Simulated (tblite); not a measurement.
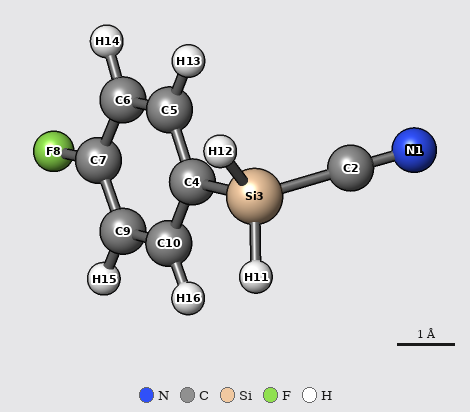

*The starting structure (ball-and-stick view, seen at a tilt; atoms are numbered from 1 in the order of the input).*

Bond lengths as drawn: C–C 1.38 to 1.39 Å, C–F 1.35 Å, C–H 1.07 to 1.11 Å, C–N 1.19 Å, C–Si 1.80 to 1.84 Å and H–Si 1.48 to 1.49 Å.

## Geometry relaxation of C₇H₆FNSi (part 1 of 2)

The run: geometry relaxation of C₇H₆FNSi. Method and program: GFN2-xTB geometry optimisation, gas phase (tblite 0.8.0).

It belongs to a series of runs on one base structure; here: constitutional isomer.

Input
```
{"job": {"kind": "relax", "xc": "GFN2-xTB", "basis": "xTB"}, "charge": 0, "multiplicity": 1}
N     -0.579400    -1.661500     3.849300
C     -1.038800    -1.200700     2.856600
Si    -1.717400    -0.526600     1.337400
C     -0.414300    -0.037300     0.126400
C      0.373200     1.092700     0.321900
C      1.351400     1.442500    -0.594200
C      1.605200     0.679100    -1.726300
F      2.567200     1.001800    -2.620500
C      0.824600    -0.450300    -1.887800
C     -0.172000    -0.822300    -0.998300
H     -2.639100    -1.539200     0.771400
H     -2.497500     0.710200     1.596900
H      0.181100     1.711900     1.218400
H      1.934700     2.350600    -0.381100
H      1.002200    -1.043200    -2.765900
H     -0.788600    -1.698700    -1.115500
```

The first line tells a small driver script what to run in tblite; the rest is the geometry in Å.

Machine: 1 CPU thread, shared host.

Launch command:
```bash
OMP_NUM_THREADS=1 python <driver script> task.json out
```

The program's output
```
step      E/eV     max force
  0    -744.18285    6.280
  1    -743.37871   21.708
  2    -744.43481    1.579
  3    -744.46881    0.559
  4    -744.49919    0.921
  5    -744.51013    0.759
  6    -744.51846    0.176
  7    -744.52147    0.222
  8    -744.52633    0.405
  9    -744.52943    0.288
 10    -744.53104    0.111
 11    -744.53190    0.115
 12    -744.53287    0.195
 13    -744.53380    0.156
 14    -744.53445    0.066
 15    -744.53489    0.064
 16    -744.53532    0.120
 17    -744.53570    0.105
 18    -744.53594    0.042
 19    -744.53609    0.030
 20    -744.53626    0.071
 21    -744.53649    0.091
 22    -744.53672    0.063
 23    -744.53684    0.029
 24    -744.53690    0.021
 25    -744.53696    0.042
 26    -744.53706    0.054
 27    -744.53718    0.047
 28    -744.53728    0.033
 29    -744.53736    0.021
 30    -744.53744    0.045
 31    -744.53754    0.057
 32    -744.53767    0.047
 33    -744.53779    0.034
 34    -744.53790    0.028
 35    -744.53801    0.043
 36    -744.53814    0.046
 37    -744.53828    0.033
 38    -744.53842    0.035
 39    -744.53857    0.039
 40    -744.53872    0.042
 41    -744.53884    0.030
 42    -744.53892    0.020
 43    -744.53898    0.020
 44    -744.53905    0.031
 45    -744.53913    0.038
 46    -744.53922    0.029
 47    -744.53929    0.024
 48    -744.53933    0.016
 49    -744.53936    0.019
 50    -744.53938    0.015
 51    -744.53939    0.010
 52    -744.53941    0.011
 53    -744.53942    0.014
 54    -744.53943    0.011
 55    -744.53944    0.005
```

Trajectory as extended XYZ (Å, eV, eV/Å), 30 of the 56 frames kept, from step=0 to step=55
```
16
Properties=species:S:1:pos:R:3:forces:R:3 step=0 energy=-744.18285
N    -0.5794   -1.6615    3.8493   -1.7460   1.7470  -3.7290
C    -1.0388   -1.2007    2.8566    2.4940  -2.3810   5.2490
Si   -1.7174   -0.5266    1.3374   -2.0220   0.7750  -1.1970
C    -0.4143   -0.0373    0.1264    0.7470  -0.0520  -0.3950
C     0.3732    1.0927    0.3219   -0.1400   0.2060   0.2070
C     1.3514    1.4425   -0.5942    0.6940   1.1420   0.4000
C     1.6052    0.6791   -1.7263   -0.6090  -0.0180   0.8730
F     2.5672    1.0018   -2.6205   -0.4110  -0.0890   0.3950
C     0.8246   -0.4503   -1.8878   -0.1050  -0.6110  -0.7260
C    -0.1720   -0.8223   -0.9983    0.3390   0.6130   0.2200
H    -2.6391   -1.5392    0.7714    0.2420   0.0680   0.1220
H    -2.4975    0.7102    1.5969    0.1430  -0.2490   0.2010
H     0.1811    1.7119    1.2184    0.3180  -0.3280  -0.7180
H     1.9347    2.3506   -0.3811   -0.1860  -0.4720  -0.2900
H     1.0022   -1.0432   -2.7659    0.0150  -0.2690  -0.2190
H    -0.7886   -1.6987   -1.1155    0.2270  -0.0820  -0.3930
16
Properties=species:S:1:pos:R:3:forces:R:3 step=2 energy=-744.43481
N    -0.5803   -1.6607    3.8484   -0.5220   0.5420  -1.1330
C    -1.0263   -1.2109    2.8807    0.6420  -0.5820   1.3200
Si   -1.7518   -0.5145    1.3201   -0.4550   0.1410  -0.0720
C    -0.4013   -0.0377    0.1209    0.1260   0.1090   0.2990
C     0.3720    1.0969    0.3243    0.3010   0.1780  -0.2930
C     1.3623    1.4614   -0.5865   -0.2230  -0.1110   0.2540
C     1.5937    0.6785   -1.7101   -0.3200  -0.0820   0.4090
F     2.5589    1.0000   -2.6125   -0.4560  -0.0860   0.4590
C     0.8228   -0.4604   -1.9003    0.0090   0.0460  -0.0960
C    -0.1656   -0.8126   -0.9959    0.1540  -0.1810  -0.3410
H    -2.6350   -1.5384    0.7734   -0.0090  -0.1500  -0.0310
H    -2.4953    0.7063    1.6010   -0.1090   0.1190   0.2460
H     0.1870    1.7061    1.2054    0.1620  -0.0460  -0.2400
H     1.9325    2.3434   -0.3863    0.2950   0.2790  -0.1090
H     1.0027   -1.0489   -2.7710    0.0650  -0.3430  -0.3940
H    -0.7837   -1.6995   -1.1230    0.3400   0.1660  -0.2800
16
Properties=species:S:1:pos:R:3:forces:R:3 step=4 energy=-744.49919
N    -0.5820   -1.6581    3.8445    0.2860  -0.2590   0.5860
C    -1.0204   -1.2140    2.8907   -0.3670   0.3810  -0.7540
Si   -1.7718   -0.5086    1.3191    0.1180  -0.0120   0.1010
C    -0.3932   -0.0380    0.1266   -0.0330  -0.1100   0.0150
C     0.3776    1.1019    0.3188   -0.0560  -0.0930   0.0230
C     1.3625    1.4660   -0.5780    0.0580   0.0870   0.0560
C     1.5793    0.6747   -1.6917   -0.0840  -0.1140   0.0160
F     2.5370    0.9965   -2.5898   -0.1210   0.0500   0.1850
C     0.8231   -0.4641   -1.9108   -0.0810  -0.1240  -0.0530
C    -0.1594   -0.8130   -1.0018    0.0850   0.0490   0.0070
H    -2.6356   -1.5461    0.7718   -0.0420  -0.1380  -0.0380
H    -2.5013    0.7127    1.6139   -0.1500   0.1570   0.2320
H     0.1956    1.7044    1.1932    0.0660   0.1360   0.0550
H     1.9438    2.3520   -0.3932    0.1470   0.0760  -0.1260
H     1.0056   -1.0627   -2.7868    0.0370  -0.0470  -0.0840
H    -0.7685   -1.6945   -1.1380    0.1350  -0.0400  -0.2220
16
Properties=species:S:1:pos:R:3:forces:R:3 step=6 energy=-744.51846
N    -0.5811   -1.6569    3.8444    0.0160   0.0180  -0.0080
C    -1.0228   -1.2097    2.8868   -0.0720   0.0730  -0.0900
Si   -1.7773   -0.5052    1.3214   -0.0080   0.0390  -0.0180
C    -0.3907   -0.0432    0.1294   -0.0240  -0.0150  -0.0280
C     0.3773    1.1009    0.3196   -0.0090  -0.0170   0.0940
C     1.3649    1.4702   -0.5728   -0.0310  -0.0170   0.0370
C     1.5686    0.6685   -1.6814    0.0480  -0.0180  -0.0860
F     2.5229    0.9982   -2.5718    0.1010   0.0980  -0.0410
C     0.8209   -0.4710   -1.9190   -0.0300  -0.0210   0.0690
C    -0.1549   -0.8133   -1.0032    0.0000  -0.0430   0.0000
H    -2.6371   -1.5558    0.7697    0.0390  -0.0030   0.0230
H    -2.5111    0.7223    1.6321   -0.0410  -0.0210   0.1580
H     0.2027    1.7103    1.1905   -0.0010   0.0920   0.0950
H     1.9562    2.3589   -0.4032    0.0060  -0.0950  -0.1160
H     1.0086   -1.0707   -2.7974    0.0070   0.0550   0.0360
H    -0.7547   -1.6946   -1.1564    0.0000  -0.1250  -0.1240
16
Properties=species:S:1:pos:R:3:forces:R:3 step=8 energy=-744.52633
N    -0.5812   -1.6534    3.8402   -0.1420   0.1730  -0.3370
C    -1.0275   -1.2040    2.8820    0.1330  -0.1230   0.3230
Si   -1.7803   -0.5008    1.3210   -0.1140   0.0600  -0.0620
C    -0.3917   -0.0462    0.1291   -0.0110   0.0500   0.0180
C     0.3769    1.0996    0.3266    0.0380   0.0200   0.0040
C     1.3634    1.4682   -0.5702   -0.0380  -0.0860  -0.0150
C     1.5671    0.6659   -1.6812    0.0420   0.0440  -0.0010
F     2.5241    1.0060   -2.5672    0.0400   0.0430  -0.0260
C     0.8200   -0.4745   -1.9190    0.0670   0.0680   0.0470
C    -0.1548   -0.8180   -1.0030   -0.0110  -0.0480  -0.0320
H    -2.6349   -1.5601    0.7705    0.0510   0.0450   0.0340
H    -2.5183    0.7246    1.6516    0.0080  -0.0900   0.1040
H     0.2055    1.7190    1.1960   -0.0130  -0.0350  -0.0030
H     1.9622    2.3555   -0.4157   -0.0400  -0.1040  -0.0570
H     1.0102   -1.0699   -2.7990   -0.0040   0.0280   0.0260
H    -0.7484   -1.7029   -1.1729   -0.0080  -0.0470  -0.0230
16
Properties=species:S:1:pos:R:3:forces:R:3 step=9 energy=-744.52943
N    -0.5816   -1.6505    3.8365   -0.0990   0.1290  -0.2380
C    -1.0299   -1.2010    2.8804    0.0980  -0.0830   0.2290
Si   -1.7835   -0.4976    1.3197   -0.0900   0.0420  -0.0370
C    -0.3927   -0.0467    0.1289   -0.0140   0.0380   0.0120
C     0.3771    1.0991    0.3305    0.0340   0.0070  -0.0530
C     1.3622    1.4656   -0.5693   -0.0200  -0.0870  -0.0310
C     1.5678    0.6655   -1.6820    0.0290   0.0540   0.0410
F     2.5261    1.0109   -2.5660   -0.0050   0.0140  -0.0040
C     0.8208   -0.4748   -1.9176    0.0810   0.0480   0.0000
C    -0.1549   -0.8209   -1.0033   -0.0100  -0.0100  -0.0130
H    -2.6326   -1.5610    0.7717    0.0310   0.0400   0.0210
H    -2.5216    0.7236    1.6633    0.0050  -0.0800   0.0830
H     0.2064    1.7227    1.1990   -0.0120  -0.0850  -0.0450
H     1.9639    2.3511   -0.4230   -0.0340  -0.0600  -0.0130
H     1.0109   -1.0685   -2.7988   -0.0040   0.0140   0.0210
H    -0.7459   -1.7084   -1.1813    0.0100   0.0200   0.0270
16
Properties=species:S:1:pos:R:3:forces:R:3 step=11 energy=-744.53190
N    -0.5822   -1.6467    3.8319    0.0380  -0.0090   0.0580
C    -1.0319   -1.1978    2.8795   -0.0440   0.0590  -0.0890
Si   -1.7883   -0.4939    1.3181    0.0130  -0.0010   0.0110
C    -0.3943   -0.0462    0.1285   -0.0260  -0.0100  -0.0240
C     0.3776    1.0980    0.3313   -0.0130  -0.0290  -0.0530
C     1.3613    1.4615   -0.5694    0.0180  -0.0060  -0.0010
C     1.5698    0.6664   -1.6821    0.0180  -0.0060   0.0000
F     2.5275    1.0154   -2.5654   -0.0150   0.0050   0.0020
C     0.8240   -0.4738   -1.9161    0.0110  -0.0190  -0.0070
C    -0.1547   -0.8223   -1.0039    0.0210   0.0450   0.0000
H    -2.6300   -1.5602    0.7732   -0.0120   0.0050  -0.0070
H    -2.5243    0.7198    1.6762   -0.0270  -0.0210   0.0750
H     0.2065    1.7216    1.1993   -0.0070  -0.0760  -0.0420
H     1.9636    2.3452   -0.4289   -0.0040   0.0090   0.0290
H     1.0113   -1.0667   -2.7976    0.0080  -0.0030   0.0020
H    -0.7436   -1.7114   -1.1861    0.0200   0.0550   0.0460
16
Properties=species:S:1:pos:R:3:forces:R:3 step=13 energy=-744.53380
N    -0.5819   -1.6419    3.8280    0.0650  -0.0370   0.1220
C    -1.0341   -1.1932    2.8775   -0.0490   0.0680  -0.1320
Si   -1.7916   -0.4909    1.3172    0.0420  -0.0150   0.0110
C    -0.3976   -0.0458    0.1266   -0.0170  -0.0240  -0.0440
C     0.3770    1.0949    0.3274   -0.0170  -0.0100  -0.0030
C     1.3623    1.4580   -0.5697    0.0200   0.0310   0.0090
C     1.5726    0.6662   -1.6822    0.0170  -0.0170  -0.0240
F     2.5275    1.0192   -2.5651    0.0180   0.0050  -0.0260
C     0.8280   -0.4736   -1.9152   -0.0320  -0.0530  -0.0200
C    -0.1529   -0.8203   -1.0050    0.0080   0.0170   0.0020
H    -2.6290   -1.5589    0.7738   -0.0360  -0.0150  -0.0250
H    -2.5285    0.7148    1.6921   -0.0410   0.0180   0.0560
H     0.2058    1.7138    1.1958   -0.0110  -0.0050   0.0190
H     1.9629    2.3414   -0.4303    0.0210   0.0490   0.0520
H     1.0125   -1.0660   -2.7968    0.0190  -0.0200  -0.0140
H    -0.7404   -1.7088   -1.1854   -0.0080   0.0050   0.0170
16
Properties=species:S:1:pos:R:3:forces:R:3 step=15 energy=-744.53489
N    -0.5808   -1.6380    3.8265   -0.0030   0.0300  -0.0160
C    -1.0351   -1.1895    2.8752    0.0450  -0.0230   0.0400
Si   -1.7927   -0.4894    1.3167   -0.0170   0.0020  -0.0110
C    -0.4003   -0.0460    0.1236    0.0020   0.0090  -0.0190
C     0.3760    1.0928    0.3247    0.0160   0.0290   0.0130
C     1.3640    1.4571   -0.5697    0.0000   0.0080  -0.0040
C     1.5747    0.6650   -1.6830    0.0080   0.0160  -0.0030
F     2.5282    1.0217   -2.5661    0.0150  -0.0110  -0.0240
C     0.8298   -0.4751   -1.9160   -0.0040  -0.0090  -0.0200
C    -0.1518   -0.8193   -1.0063   -0.0090  -0.0230  -0.0190
H    -2.6303   -1.5587    0.7728   -0.0240   0.0040  -0.0180
H    -2.5334    0.7122    1.7058   -0.0150  -0.0080   0.0250
H     0.2048    1.7086    1.1946   -0.0110   0.0220   0.0330
H     1.9636    2.3417   -0.4283    0.0090   0.0220   0.0460
H     1.0144   -1.0672   -2.7976    0.0190  -0.0270  -0.0150
H    -0.7387   -1.7070   -1.1843   -0.0320  -0.0400  -0.0080
16
Properties=species:S:1:pos:R:3:forces:R:3 step=17 energy=-744.53570
N    -0.5791   -1.6342    3.8267   -0.0230   0.0510  -0.0630
C    -1.0335   -1.1876    2.8740    0.0600  -0.0450   0.0730
Si   -1.7941   -0.4885    1.3158   -0.0290   0.0050  -0.0110
C    -0.4019   -0.0451    0.1202    0.0040   0.0180   0.0040
C     0.3758    1.0929    0.3238    0.0200   0.0250   0.0010
C     1.3657    1.4578   -0.5698   -0.0140  -0.0170  -0.0060
C     1.5765    0.6646   -1.6842   -0.0090   0.0290   0.0160
F     2.5298    1.0223   -2.5686   -0.0100  -0.0250   0.0050
C     0.8310   -0.4765   -1.9180    0.0130   0.0200  -0.0010
C    -0.1519   -0.8202   -1.0086   -0.0090  -0.0120  -0.0170
H    -2.6332   -1.5583    0.7706   -0.0050   0.0260  -0.0050
H    -2.5379    0.7099    1.7167    0.0100  -0.0330  -0.0010
H     0.2033    1.7066    1.1961    0.0010   0.0100  -0.0020
H     1.9647    2.3436   -0.4231   -0.0070  -0.0220   0.0180
H     1.0172   -1.0701   -2.7991    0.0140  -0.0080   0.0070
H    -0.7400   -1.7084   -1.1839   -0.0150  -0.0240  -0.0190
16
Properties=species:S:1:pos:R:3:forces:R:3 step=19 energy=-744.53609
N    -0.5778   -1.6310    3.8270    0.0170   0.0130   0.0140
C    -1.0312   -1.1873    2.8734    0.0050   0.0020  -0.0300
Si   -1.7955   -0.4881    1.3150    0.0150  -0.0080   0.0010
C    -0.4026   -0.0439    0.1183   -0.0090  -0.0050   0.0000
C     0.3761    1.0936    0.3235   -0.0110  -0.0050  -0.0020
C     1.3661    1.4580   -0.5699   -0.0090  -0.0040   0.0040
C     1.5770    0.6655   -1.6846   -0.0170   0.0020   0.0050
F     2.5303    1.0214   -2.5698   -0.0110  -0.0170   0.0140
C     0.8319   -0.4764   -1.9188   -0.0090   0.0020   0.0110
C    -0.1524   -0.8210   -1.0104   -0.0060   0.0130   0.0020
H    -2.6351   -1.5566    0.7692   -0.0060   0.0200  -0.0060
H    -2.5398    0.7070    1.7223    0.0050  -0.0190  -0.0040
H     0.2026    1.7063    1.1968    0.0080   0.0060  -0.0160
H     1.9648    2.3432   -0.4195    0.0020  -0.0190   0.0040
H     1.0195   -1.0717   -2.7993    0.0140   0.0090   0.0190
H    -0.7413   -1.7102   -1.1846    0.0110   0.0110  -0.0170
16
Properties=species:S:1:pos:R:3:forces:R:3 step=21 energy=-744.53649
N    -0.5753   -1.6259    3.8271    0.0440  -0.0150   0.0610
C    -1.0278   -1.1873    2.8712   -0.0270   0.0300  -0.0820
Si   -1.7958   -0.4883    1.3142    0.0370  -0.0180   0.0080
C    -0.4041   -0.0429    0.1167   -0.0190  -0.0220  -0.0080
C     0.3753    1.0938    0.3230   -0.0300  -0.0190   0.0020
C     1.3655    1.4576   -0.5696    0.0000   0.0110   0.0090
C     1.5758    0.6665   -1.6844   -0.0040  -0.0230  -0.0060
F     2.5298    1.0190   -2.5695    0.0070   0.0030   0.0060
C     0.8322   -0.4758   -1.9186   -0.0300  -0.0190   0.0100
C    -0.1537   -0.8208   -1.0120   -0.0030   0.0200   0.0150
H    -2.6375   -1.5530    0.7671   -0.0140   0.0000  -0.0120
H    -2.5411    0.7022    1.7277   -0.0040   0.0080   0.0000
H     0.2026    1.7066    1.1961    0.0030   0.0050  -0.0070
H     1.9651    2.3407   -0.4157    0.0160   0.0030  -0.0030
H     1.0231   -1.0724   -2.7974    0.0090   0.0110   0.0140
H    -0.7416   -1.7109   -1.1872    0.0150   0.0250  -0.0090
16
Properties=species:S:1:pos:R:3:forces:R:3 step=23 energy=-744.53684
N    -0.5717   -1.6198    3.8275    0.0260   0.0010   0.0120
C    -1.0238   -1.1876    2.8681   -0.0020   0.0030  -0.0130
Si   -1.7948   -0.4895    1.3135   -0.0020  -0.0110   0.0050
C    -0.4066   -0.0426    0.1149   -0.0120  -0.0060   0.0000
C     0.3733    1.0934    0.3224   -0.0130  -0.0010   0.0000
C     1.3646    1.4574   -0.5689    0.0010   0.0030   0.0010
C     1.5743    0.6665   -1.6841    0.0130  -0.0140   0.0030
F     2.5295    1.0164   -2.5686    0.0150   0.0120   0.0050
C     0.8313   -0.4759   -1.9182   -0.0090  -0.0060   0.0020
C    -0.1554   -0.8200   -1.0133   -0.0030   0.0050   0.0070
H    -2.6409   -1.5492    0.7643   -0.0110  -0.0100  -0.0110
H    -2.5426    0.6975    1.7332    0.0010   0.0140  -0.0030
H     0.2027    1.7072    1.1950   -0.0090  -0.0020   0.0030
H     1.9664    2.3384   -0.4118    0.0110   0.0040  -0.0100
H     1.0274   -1.0729   -2.7950   -0.0020   0.0000   0.0010
H    -0.7412   -1.7104   -1.1906   -0.0050   0.0090  -0.0010
16
Properties=species:S:1:pos:R:3:forces:R:3 step=25 energy=-744.53696
N    -0.5695   -1.6181    3.8277    0.0070   0.0170  -0.0280
C    -1.0226   -1.1879    2.8674    0.0180  -0.0160   0.0350
Si   -1.7948   -0.4906    1.3137   -0.0260  -0.0010  -0.0010
C    -0.4078   -0.0428    0.1148    0.0000   0.0100   0.0050
C     0.3721    1.0933    0.3222    0.0060   0.0110  -0.0030
C     1.3643    1.4574   -0.5686   -0.0010  -0.0090  -0.0020
C     1.5746    0.6657   -1.6836    0.0090   0.0050   0.0100
F     2.5302    1.0164   -2.5678    0.0070   0.0030   0.0110
C     0.8306   -0.4761   -1.9180    0.0140   0.0100   0.0000
C    -0.1561   -0.8196   -1.0131   -0.0020  -0.0040  -0.0070
H    -2.6424   -1.5490    0.7629   -0.0040  -0.0050  -0.0040
H    -2.5426    0.6974    1.7336    0.0090   0.0010  -0.0050
H     0.2022    1.7073    1.1949   -0.0120  -0.0050   0.0010
H     1.9675    2.3382   -0.4117   -0.0020  -0.0080  -0.0090
H     1.0281   -1.0730   -2.7944   -0.0070  -0.0050  -0.0030
H    -0.7414   -1.7096   -1.1914   -0.0150  -0.0040   0.0000
16
Properties=species:S:1:pos:R:3:forces:R:3 step=27 energy=-744.53718
N    -0.5629   -1.6138    3.8276    0.0010   0.0190  -0.0430
C    -1.0195   -1.1889    2.8665    0.0140  -0.0150   0.0380
Si   -1.7968   -0.4928    1.3141   -0.0190   0.0100  -0.0090
C    -0.4105   -0.0423    0.1144    0.0100   0.0140  -0.0010
C     0.3698    1.0937    0.3215    0.0160   0.0090   0.0020
C     1.3639    1.4570   -0.5680    0.0000  -0.0130   0.0030
C     1.5763    0.6644   -1.6821   -0.0080   0.0190   0.0080
F     2.5326    1.0168   -2.5653   -0.0010  -0.0120   0.0180
C     0.8303   -0.4760   -1.9175    0.0260   0.0090   0.0010
C    -0.1576   -0.8189   -1.0134    0.0010  -0.0050  -0.0160
H    -2.6459   -1.5490    0.7597    0.0050   0.0010   0.0070
H    -2.5421    0.6971    1.7347    0.0090  -0.0090  -0.0040
H     0.1998    1.7070    1.1948   -0.0120  -0.0010  -0.0020
H     1.9694    2.3366   -0.4121   -0.0160  -0.0120   0.0000
H     1.0291   -1.0736   -2.7932   -0.0110  -0.0070  -0.0040
H    -0.7433   -1.7083   -1.1932   -0.0150  -0.0060   0.0010
16
Properties=species:S:1:pos:R:3:forces:R:3 step=28 energy=-744.53728
N    -0.5588   -1.6109    3.8272    0.0080   0.0100  -0.0300
C    -1.0176   -1.1893    2.8659    0.0000  -0.0020   0.0130
Si   -1.7982   -0.4939    1.3140   -0.0010   0.0090  -0.0100
C    -0.4120   -0.0418    0.1139    0.0100   0.0060  -0.0060
C     0.3687    1.0940    0.3212    0.0110   0.0010   0.0060
C     1.3637    1.4565   -0.5675    0.0010  -0.0080   0.0070
C     1.5770    0.6641   -1.6813   -0.0130   0.0120   0.0030
F     2.5340    1.0166   -2.5636    0.0000  -0.0150   0.0170
C     0.8307   -0.4759   -1.9172    0.0170  -0.0020   0.0010
C    -0.1584   -0.8184   -1.0140    0.0010  -0.0020  -0.0120
H    -2.6479   -1.5487    0.7580    0.0070   0.0010   0.0110
H    -2.5418    0.6963    1.7360    0.0050  -0.0070  -0.0020
H     0.1982    1.7067    1.1946   -0.0100   0.0040  -0.0020
H     1.9701    2.3354   -0.4119   -0.0150  -0.0040   0.0060
H     1.0297   -1.0741   -2.7924   -0.0110  -0.0050  -0.0040
H    -0.7447   -1.7077   -1.1943   -0.0090   0.0000   0.0020
```

Run time: the GFN2-xTB geometry optimisation behind this (16 atoms in its input) took 0.71 s of wall time on one thread of Arm Neoverse N1, with a peak memory of 0.18 GiB. The machine was shared, so the time is rough.
